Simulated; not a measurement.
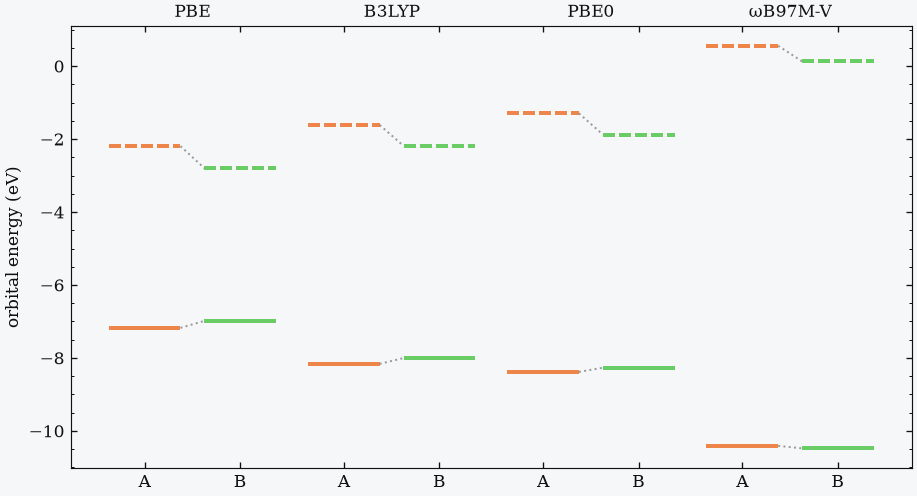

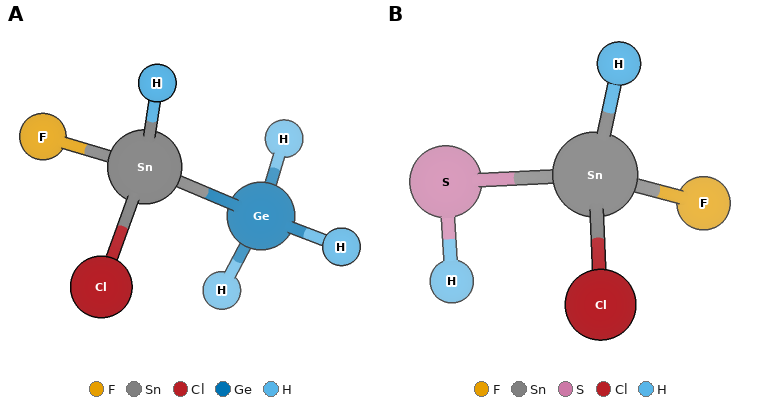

One change: A, SnGeH₄ClF (SMILES [F][Sn@@H]([Cl])[GeH3]), becomes B, SnH₂SClF (SMILES [F][Sn@@H]([SH])[Cl]). GeH₃ on Sn is replaced by SH. HOMO (solid) and LUMO (dashed) computed in def2-TZVPP at PBE0-D4/def2-TZVP geometries, both minima by their frequencies, gas phase. Empty levels above zero depend strongly on the basis.

What does the change do to HOMO and LUMO?

Answer. PBE: the HOMO rises by 0.19 eV, the LUMO falls by 0.61 eV, and the separation goes from 4.98 to 4.18 eV. B3LYP: the HOMO rises by 0.16 eV, the LUMO falls by 0.57 eV, and the separation goes from 6.55 to 5.82 eV. PBE0: the HOMO rises by 0.12 eV, the LUMO falls by 0.58 eV, and the separation goes from 7.09 to 6.39 eV. ωB97M-V: the HOMO falls by 0.07 eV, the LUMO falls by 0.43 eV, and the separation goes from 10.97 to 10.61 eV.

Do the functionals agree on the effect?

Answer. Not on every direction; the HOMO shift lies between −0.07 and 0.19 eV and the LUMO shift between −0.61 and −0.43 eV, while the separations themselves differ by up to 6.4 eV between functionals.

Note: core potentials past krypton; spin-orbit coupling is left out, and with Sn it can shift these values.
